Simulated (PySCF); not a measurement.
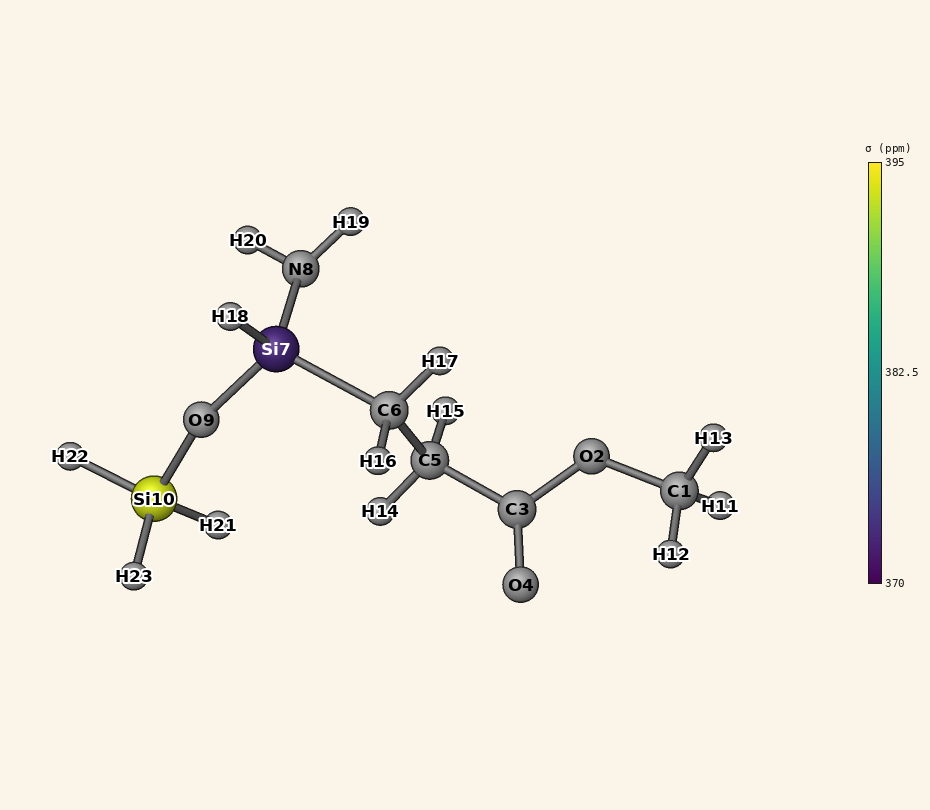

Atoms are coloured by their isotropic NMR shieldings (Si only, the others grey). The geometry was computed by an optimisation with GFN2-xTB. No frequency run is at hand to confirm it as a minimum. Properties computed with GIAO PBE0/pcSseg-1 NMR shielding, non-relativistic, gas phase (PySCF 2.14.0).

List the isotropic NMR shieldings of the Si atoms.

```json
{"atom": "Si7", "σ (ppm)": "372.8"}
{"atom": "Si10", "σ (ppm)": "393.3"}
```

The geometry is semi-empirical. Around Si such bond lengths and angles can be off by a tenth of an ångström or more and by several degrees, and values that hang on the shape move with them.

The PBE0/pcSseg-1 NMR shielding run behind this (23 atoms in its input) needed 76 s of wall time on one thread of Arm Neoverse V2, with a peak memory of 1.2 GiB. The host was shared, so the time is rough.
